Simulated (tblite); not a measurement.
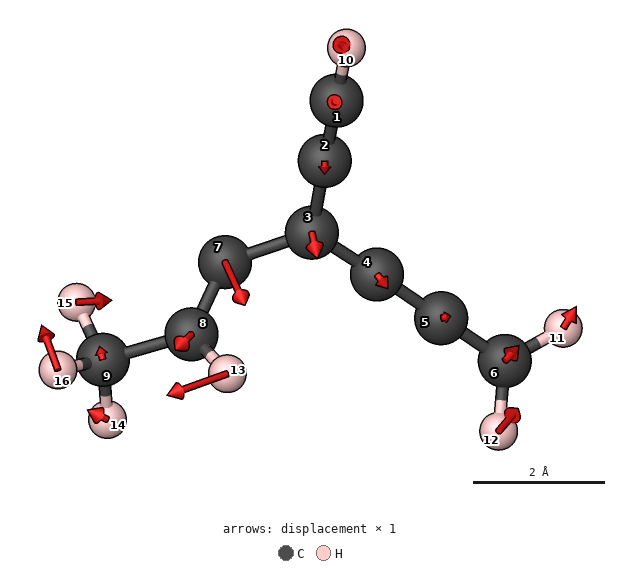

This is a relaxation of C₉H₇ (multiplicity 2). The starting structure is drawn; red arrows show the displacements, at their true length. The two geometries are superimposed by the best rigid fit.

The picture is a ball-and-stick view, seen at a tilt.

Method: GFN2-xTB geometry optimisation, gas phase (tblite 0.8.0). 

**What did the optimiser do to the structure, and how much energy did it gain?**

After 106 geometry steps the energy has fallen by 1.575 eV. The atom that moves furthest after the best rigid fit is H13 (1.14 Å). By element the largest moves are H 1.14 Å, C 1.12 Å. Near-neighbour distances that change, for instance: C3–C7 1.466 → 1.335 Å, C3–C4 1.303 → 1.390 Å, C4–C5 1.299 → 1.233 Å, C9–H16 1.127 → 1.090 Å. Bond angles that change, for instance: C3–C7–C8 121.1° → 178.0°, C7–C8–C9 117.3° → 124.7°, C9–C8–H13 121.8° → 115.1°.

The GFN2-xTB geometry optimisation behind this (16 atoms in its input) needed 0.58 s on one thread of Arm Neoverse V2, with a peak memory of 0.18 GiB. The host was shared with other jobs, which can slow a run.
